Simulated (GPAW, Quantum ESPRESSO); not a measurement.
# Ag L₃-edge XANES of Ag (Silver, Fm-3m), part 2 of 4

Do two independent programs agree on the Ag L₃ edge of Ag (Silver, Fm-3m)? The same cell and functional are run with XSpectra and with GPAW.

Quantum ESPRESSO 7.5 and GPAW 26.7.0; core-hole supercells, plane-wave PAW PBE.

So far. Step 2 (Ground state of the crystal (Quantum ESPRESSO)): The mesh shows no gap, so the system is treated as a metal and the core electron is put at the Fermi level (neutral cell). Step 3 (Spectrum without a core hole, Ag atom 1 (Quantum …): Main maxima below 30 eV (height): 9.6 eV (1.14), 16.8 eV (1.19) and 26.0 eV (1.38). At an L edge the dipole rule selects empty d and s states; the absorber's d shell is nominally full, so the onset shows only d character mixed into the empty bands.

**6. Supercell with XCH, Ag atom 1 (Quantum ESPRESSO)**

Level of this step: plane-wave PAW DFT, PBE, scalar-relativistic, self-consistent field (Quantum ESPRESSO).

The holes are 5.8 Å apart. The excited electron is kept in the cell, where it fills the lowest empty states and screens the hole.

Contents of scf.in:

```
&control
   calculation='scf', prefix='x', pseudo_dir='../pp', outdir='tmp', tprnfor=.true.
/
&system
   ibrav=0, nat=8, ntyp=2, nbnd=55
   ecutwfc=49, ecutrho=270
   occupations='smearing', smearing='mv', degauss=0.015
/
&electrons
   conv_thr=8.0e-08, electron_maxstep=120
   mixing_beta=0.5
/
ATOMIC_SPECIES
Ag0 1.0 Ag.pbe-n-kjpaw-2pch.UPF
Ag 1.0 Ag.pbe-n-kjpaw.UPF
CELL_PARAMETERS angstrom
  0.00000000 4.08550000 4.08550000
  4.08550000 0.00000000 4.08550000
  4.08550000 4.08550000 0.00000000
ATOMIC_POSITIONS crystal
Ag0  0.00000000 0.00000000 0.00000000
Ag   0.00000000 0.00000000 0.50000000
Ag   0.00000000 0.50000000 0.00000000
Ag   0.50000000 0.00000000 0.00000000
Ag   0.00000000 0.50000000 0.50000000
Ag   0.50000000 0.00000000 0.50000000
Ag   0.50000000 0.50000000 0.00000000
Ag   0.50000000 0.50000000 0.50000000
K_POINTS automatic
6 6 6 0 0 0
```

Command:

```sh
> OMP_NUM_THREADS=1 mpirun --oversubscribe --bind-to none -np 4 pw.x -nk 4 -in scf.in > scf.out
```

Numbers of over 12 decimals in the logs are rounded to 6 here.

The log of the run:

```text
     [... banner and references ...]
[banner, memory and clock lines left out]
using ibrav=0 with symmetry is DISCOURAGED, use correct ibrav instead

     G-vector sticks info

     bravais-lattice index     =            0
     lattice parameter (alat)  =      10.9184  a.u.
     unit-cell volume          =     920.3695 (a.u.)^3
     number of atoms/cell      =            8
     number of atomic types    =            2
     number of electrons       =        89.00
     number of Kohn-Sham states=           55
     kinetic-energy cutoff     =      49.0000  Ry
     charge density cutoff     =     270.0000  Ry
     scf convergence threshold =      8.0E-08
     mixing beta               =       0.5000
     number of iterations used =            8  plain     mixing
     Exchange-correlation= SLA  PW   PBX  PBC
                           (   1   4   3   4   0   0   0)

     celldm(1)=  10.918402  celldm(2)=   0.000000  celldm(3)=   0.000000
     celldm(4)=   0.000000  celldm(5)=   0.000000  celldm(6)=   0.000000

     crystal axes: (cart. coord. in units of alat)
               a(1) = (   0.000000   0.707107   0.707107 )
               a(2) = (   0.707107   0.000000   0.707107 )
               a(3) = (   0.707107   0.707107   0.000000 )

     reciprocal axes: (cart. coord. in units 2 pi/alat)
               b(1) = ( -0.707107  0.707107  0.707107 )
               b(2) = (  0.707107 -0.707107  0.707107 )
               b(3) = (  0.707107  0.707107 -0.707107 )

     PseudoPot. #1 for Ag:     Pseudo is Projector augmented-wave + core cor, Zval = 12.0

     PseudoPot. #2 for Ag:     Pseudo is Projector augmented-wave + core cor, Zval = 11.0

[...]
ethr =  2.02E-10,  avg # of iterations =  1.8

     End of self-consistent calculation

          k = 0.0000 0.0000 0.0000 (  5209 PWs)   bands (ev):

     3.8158   3.8158   3.8158   3.9260   3.9260   4.9652   6.4746   6.6918
     6.7990   6.7990   6.7990   7.1943   7.1943   7.4451   7.4451   7.4451
     8.2453   8.2453   8.2453   8.3436   8.3436   8.3436   8.9456   8.9456
     9.2302   9.2302   9.2302   9.5920   9.5920  10.0695  10.1173  10.1173
    10.1173  10.1912  10.1912  10.3130  10.3130  10.3130  10.3410  10.3410
    10.3410  12.2578  12.2578  12.2578  12.6840  14.4668  14.4668  14.4668
    15.9464  16.4170  16.4170  16.4170  19.4547  19.4860  19.4860

     [... bands of 15 further k-points ...]

     the Fermi energy is    13.1939 ev

!    total energy              =   -2849.55571743 Ry
     total all-electron energy =    -84808.440707 Ry
     estimated scf accuracy    <       0.00000002 Ry
     smearing contrib. (-TS)   =       0.00030168 Ry
     internal energy E=F+TS    =   -2849.55601911 Ry

     The total energy is F=E-TS. E is the sum of the following terms:
     one-electron contribution =       4.54153358 Ry
     hartree contribution      =     122.97695860 Ry
     xc contribution           =    -179.88603629 Ry
     ewald contribution        =    -588.21578309 Ry
     one-center paw contrib.   =   -2208.97269192 Ry

     convergence has been achieved in   9 iterations

     Forces acting on atoms (cartesian axes, Ry/au):

     atom    1 type  1   force =     0.00000000    0.00000000    0.00000000
     atom    2 type  2   force =    -0.00000000   -0.00000000    0.00000000
     atom    3 type  2   force =    -0.00000000    0.00000000    0.00000000
[...]
atom    7 type  2   force =    -0.00000000    0.00000000    0.00000000
     atom    8 type  2   force =     0.00000000   -0.00000000    0.00000000

     Total force =     0.000000     Total SCF correction =     0.000000

     XML data file, charge density, pseudopotentials, collected wavefunctions
```

It took 42 s on 4 MPI ranks of Arm Neoverse V1, shared host; peak memory 0.17 GiB.

Energy with the hole: -1153877.619 eV, cores included.

**7. Spectrum with XCH, Ag atom 1 (Quantum ESPRESSO)**

The Lanczos recursion gives the spectrum without computing empty bands; each polarisation needs a run of its own on the full k mesh. xe0 is set between filled and empty states, and states below it are cut, here at the Fermi level, which holds the excited electron. The file of filecore holds the core orbital, taken from the hole-free data set.

Contents of xspectra.in:

```
&input_xspectra
   calculation='xanes_dipole', edge='L3'
   prefix='x', outdir='tmp', xiabs=1, xe0=13.1939
   xonly_plot=.false., x_save_file='xanes.sav'
   xniter=3000, xcheck_conv=20, xerror=0.005
   xcoordcrys=.false., xepsilon(1)=1, xepsilon(2)=0, xepsilon(3)=0
/
&plot
   xnepoint=201, xemin=-10, xemax=70, terminator=.true., cut_occ_states=.true.
   xgamma=1.2
/
&pseudos
   filecore='../Ag.wfc'
/
&cut_occ
   cut_desmooth=0.1, cut_stepl=0.05, cut_stepu=0.05, cut_ierror=1e-5
/
5 5 5 0 0 0
```

Command:

```sh
> OMP_NUM_THREADS=1 mpirun --oversubscribe --bind-to none -np 4 xspectra.x -nk 4 -in xspectra.in > xspectra.out
```

The log of the run:

```text
     [... banner and references ...]
Reading input_file

     calculation: xanes_dipole

     xepsilon  [cartesian coordinates]:   1.000000   0.000000   0.000000

     xonly_plot: FALSE
        => complete calculation: Lanczos + spectrum plot

     filecore (core-wavefunction file): ../Ag.wfc

     main plot parameters:
        cut_occ_states: TRUE
        gamma_mode:  constant
        -> using xgamma [eV]:  1.20
        xemin [eV]: -10.00
        xemax [eV]:  70.00
        xnepoint:  201
        xe0 [eV]:  13.193900 (energy zero read in input file)

     WARNING: variable ef_r is obsolete

                      Reading SCF save directory: x.save

     tmp/x.save/

     Exchange-correlation= PBE
                           (   1   4   3   4   0   0   0)

     G-vector sticks info

                           Getting the Fermi energy

     From SCF save directory:
        ehomo [eV]:   13.5026 (highest occupied level)
        elumo [eV]:   13.6848 (lowest occupied level)
        ef    [eV]:   13.5026

     -> ef (in eV) will be written in x_save_file

                           Energy zero of the spectrum

     -> ef will NOT be used as energy zero of the spectrum
       (because xe0 read in input file)

     G-vector sticks info

     bravais-lattice index     =            0
     lattice parameter (alat)  =      10.9184  a.u.
     unit-cell volume          =     920.3695 (a.u.)^3
     number of atoms/cell      =            8
     number of atomic types    =            2
     number of electrons       =        89.00
     number of Kohn-Sham states=           55
     kinetic-energy cutoff     =      49.0000  Ry
     charge density cutoff     =     270.0000  Ry
     Exchange-correlation= PBE
                           (   1   4   3   4   0   0   0)

     celldm(1)=  10.918402  celldm(2)=   0.000000  celldm(3)=   0.000000
     celldm(4)=   0.000000  celldm(5)=   0.000000  celldm(6)=   0.000000

     crystal axes: (cart. coord. in units of alat)
               a(1) = (   0.000000   0.707107   0.707107 )
               a(2) = (   0.707107   0.000000   0.707107 )
               a(3) = (   0.707107   0.707107   0.000000 )

     reciprocal axes: (cart. coord. in units 2 pi/alat)
               b(1) = ( -0.707107  0.707107  0.707107 )
               b(2) = (  0.707107 -0.707107  0.707107 )
               b(3) = (  0.707107  0.707107 -0.707107 )

     PseudoPot. #1 for Ag:     Pseudo is Projector augmented-wave + core cor, Zval = 12.0

     PseudoPot. #2 for Ag:     Pseudo is Projector augmented-wave + core cor, Zval = 11.0

     atomic species   valence    mass     pseudopotential
     Ag0              12.00     1.00000     Ag( 1.00)
     Ag               11.00     1.00000     Ag( 1.00)

     48 Sym. Ops., with inversion, found

   Cartesian axes

     site n.     atom                  positions (alat units)
         1        Ag0    tau(   1) = (   0.0000000   0.0000000   0.0000000  )
         2        Ag     tau(   2) = (   0.3535534   0.3535534   0.0000000  )
         3        Ag     tau(   3) = (   0.3535534   0.0000000   0.3535534  )
         4        Ag     tau(   4) = (   0.0000000   0.3535534   0.3535534  )
         5        Ag     tau(   5) = (   0.7071068   0.3535534   0.3535534  )
         6        Ag     tau(   6) = (   0.3535534   0.7071068   0.3535534  )
         7        Ag     tau(   7) = (   0.3535534   0.3535534   0.7071068  )
         8        Ag     tau(   8) = (   0.7071068   0.7071068   0.7071068  )

     number of k points=   125  Marzari-Vanderbilt smearing, width (Ry)=  0.0150

     Number of k-points >= 100: set verbosity='high' to print them.

     Dense  grid:    69041 G-vectors     FFT dimensions: (  60,  60,  60)

     Smooth grid:    42615 G-vectors     FFT dimensions: (  50,  50,  50)

     The potential is recalculated from file :
     tmp/x.save/charge-density

     Starting wfcs are   72 atomic wfcs
     Checking if some PAW data can be deallocated...

               Reading core wavefunction file for the absorbing atom

     ../Ag.wfc successfully read

                              Attributing the PAW radii
                     for the absorbing atom [units: Bohr radius]

        PAW proj 1: r_paw(l= 0)= 3.30  (1.5*r_cut)
        PAW proj 2: r_paw(l= 0)= 3.30  (1.5*r_cut)
        PAW proj 3: r_paw(l= 1)= 3.30  (1.5*r_cut)
        PAW proj 4: r_paw(l= 1)= 3.30  (1.5*r_cut)
        PAW proj 5: r_paw(l= 2)= 2.55  (1.5*r_cut)
        PAW proj 6: r_paw(l= 2)= 2.55  (1.5*r_cut)

        NB: The calculation will not necessary use all these r_paw values.
            - For a edge in the electric-dipole approximation,
              only the r_paw(l=1) values are used.
            - For a K edge in the electric-quadrupole approximation,
              only the r_paw(l=2) values are used.

            - For a L2 or L3 edge in the electric-quadrupole approximation,

              all projectors (s, p and d) are used.

                          Starting XANES calculation
                     in the electric dipole approximation
     Method of calculation based on the Lanczos recursion algorithm
        - STEP 1: Construction of a kpoint-dependent Lanczos basis,
          in which the Hamiltonian is tridiagonal (each 'iter'
          corresponds to the calculation of one more Lanczos vector)
        - STEP 2: Calculation of the cross-section as a continued fraction
          averaged over the k-points.

     ... Begin STEP 1 ...

        Radial transition matrix element(s) used in the calculation of the
        initial vector of the Lanczos basis (|tilde{phi}_abs> normalized)
l =  2    Radial matrix element proj. ( 1)=    0.02943740
l =  2    Radial matrix element proj. ( 2)=    0.03798896
l =  0    Radial matrix element proj. ( 1)=    0.00339153
l =  0    Radial matrix element proj. ( 2)=    0.00627413
NB: the    32 k-point are not all listed below because npool=  4

               Lanczos Number                 1  of            4

        |-------------------------------------------------------------
        ! k-point #     1:  ( 0.0000,  0.0000,  0.0000),  0.0160,   1
        |-------------------------------------------------------------
        |   Norm of the initial Lanczos vector: 0.15206066E-01
        |   Estimated error at iter     20:   1.01058019
        |   Estimated error at iter     40:   0.13131906
        |   Estimated error at iter     60:   0.09260766
        |   Estimated error at iter     80:   0.04375466
        |   Estimated error at iter    100:   0.01133871
[...]
!   => CONVERGED at iter    160 with error=  0.00237947
        |-------------------------------------------------------------
        ! k-point #     2:  ( 0.1414,  0.1414, -0.1414),  0.0160,   1
        |-------------------------------------------------------------
        |   Norm of the initial Lanczos vector: 0.15206564E-01
[...]
|   Estimated error at iter    120:   0.00854795
        |   Estimated error at iter    140:   0.00924540
        |   Estimated error at iter    160:   0.00570660
        !   => CONVERGED at iter    180 with error=  0.00268572
        |-------------------------------------------------------------
     [... 125 further k-points ...]
        ! k-point #    32:  ( 0.1414,  0.1414,  0.1414),  0.0160,   1
        |-------------------------------------------------------------
        |   Norm of the initial Lanczos vector: 0.15206564E-01

     Results of STEP 1 successfully written in x_save_file
     x_save_file name:
     ->  xanes.sav
     x_save_file version:  2

     ... End STEP 1 ...

     ... Begin STEP 2 ...

     The spectrum is calculated using the following parameters:
        xe0 [eV]:   13.1939
        the occupied states are elimintate from the spectrum
        xemin [eV]: -10.00
        xemax [eV]:  70.00
        xnepoint:  201
        constant broadening parameter [eV]:    1.200
        Core level energy [eV]:  -3351.
         (from electron binding energy of neutral atoms in X-ray data booklet)

     Cross-section successfully written in xanes.dat

     ... End STEP 2 ...

                                END JOB XSpectra
```

Run time: 1.8 min. Hardware: 4 MPI ranks; peak memory 0.12 GiB; 7 min of CPU time.

The Ag L₃ spectrum, Ag atom 1, excited-electron core hole (neutral cell) (energy from the energy zero of the input (xe0, at the border of filled and empty states); intensity scaled to a mean of 1 over the first 20 eV; the points at xe0, where the cut of filled states can leave a spike, are interpolated):

```csv
E (eV),intensity
-2.0,0.13
-0.5,0.25
1.0,0.47
2.5,0.62
4.0,0.82
5.5,0.89
7.0,1.07
8.5,1.13
10.0,1.16
11.5,1.13
13.0,1.05
14.5,1.05
16.0,1.26
17.5,1.25
19.0,1.13
20.5,0.92
22.0,1.30
23.5,1.47
25.0,1.50
26.5,1.47
28.0,1.22
29.5,1.22
31.0,1.18
```

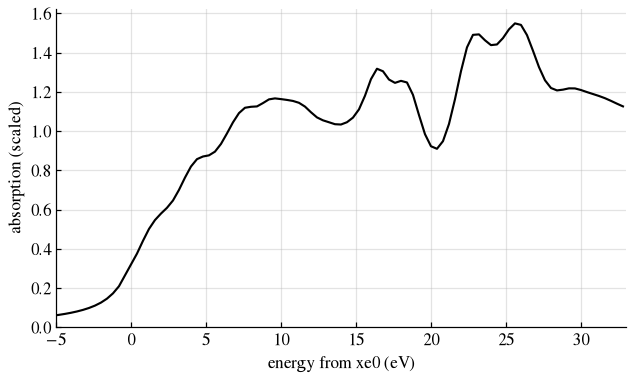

The Ag L₃ edge, Ag atom 1, excited-electron core hole (neutral cell): main maxima at 16.4, 23.2 and 25.6 eV.

Main maxima below 30 eV (height): 9.6 eV (1.17), 16.4 eV (1.32), 23.2 eV (1.49) and 25.6 eV (1.55). 

**8. The field without a hole (GPAW)**

The second program starts from its own ground state, on the same cell and functional.

Contents of scf.py:

```python
import numpy as np
from ase import Atoms
from ase.parallel import parprint, paropen
from gpaw import GPAW, PW, FermiDirac, Mixer, MixerDif, setup_paths
from gpaw.test import gen
setup_paths.insert(0, '.')
gen('Ag', name='nch2p', xcname='PBE', corehole=(2, 1, 0), write_xml=True)
from gpaw.mpi import world
world.barrier()

atoms = Atoms('Ag',
    cell=[[0, 2.04275, 2.04275],
     [2.04275, 0, 2.04275],
     [2.04275, 2.04275, 0]],
    scaled_positions=[[0, 0, 0]],
    pbc=True)
atoms.calc = calc = GPAW(legacy_gpaw=True, mode=PW(500), xc='PBE', setups={0: 'nch2p'},
    kpts={'size': (10, 10, 10), 'gamma': True}, occupations=FermiDirac(0.05),
    charge=0, mixer=Mixer(0.1, 5, 50), maxiter=150,
    convergence={'density': 0.0001}, txt='scf.txt')
energy = atoms.get_potential_energy() + calc.get_reference_energy()
ef = calc.get_fermi_level()
out = dict(energy=energy, fermi=ef, forces=atoms.get_forces().tolist())
parprint(f'all-electron energy {energy:.4f} eV, Fermi level {ef:.4f} eV')
ev = np.array([[calc.get_eigenvalues(k, s) for k in range(len(calc.get_ibz_k_points()))] for s in range(calc.get_number_of_spins())])
out['homo'], out['lumo'], out['counts'] = ev[ev < ef].max(), ev[ev > ef].min(), sorted(set((ev < ef).sum((0, 2)).tolist()))
out['filled'] = (ev[:, 0] < ef).sum(1).tolist()
import json
with paropen('out.json', 'w') as f:
    json.dump(out, f)
```

Command:

```sh
> OMP_NUM_THREADS=1 mpirun -n 4 gpaw python scf.py
```

The log of the run:

```text
Input parameters:
  convergence: {density: 0.0001}
  kpts: {gamma: True,
         size: (10, 10, 10)}
  maxiter: 150
  mixer: {backend: pulay,
          beta: 0.1,
          method: separate,
          nmaxold: 5,
          weight: 50}
  mode: {ecut: 500.0,
         name: pw}
  occupations: {fixmagmom: False,
                name: fermi-dirac,
                width: 0.05}
  setups: {0: nch2p}
  xc: PBE

Initialize ...

[...]
*s    :     0.838281
4p(6) :    -2.152673     0.097467
5p(0) :    -0.027117     1.000444
4d(10):    -0.273619     0.444645
*d    :     0.726381
--------------------------------

Diagonalizing with gridspacing h=0.050

state   all-electron     PAW
-------------------------------
5s:      -0.161719    -0.161848
4p:      -2.152673    -2.153187
4d:      -0.273619    -0.274436
*f:                    0.069174
-------------------------------
all-electron energy -144600.6667 eV, Fermi level 8.2393 eV
[key lines of the parts left out:]
Converged after 9 iterations.
Dipole moment: (0.000000, -0.000000, -0.000000) |e|*Ang
Free energy:     -2.840376
Fermi level: 8.23932
```

The mesh shows no gap, so the system is treated as a metal and the core electron is put at the Fermi level (neutral cell).

[end of part 2 of 4]

[Banner, clock and machine lines of the logs are left out without a mark of their own.]

[Logs are printed without paths, hosts, clocks, repeated set-up lines and the standing remarks that a program may print on its own settings, such as how far it seeks lower states.]

[Hosts, paths, dates, database ids (printed as entryN), source tags and the programs' standing remarks are cut or masked in the printed files.]

[Lists of maxima count a maximum above −3 eV only where it reaches 4 % of the highest in the window and stands out from its surroundings by 2 % of it (1.5 % where it reaches 55 %); shoulders and weaker maxima are passed over, and of the rest the first, up to two pre-edge ones and the few strongest are named.]
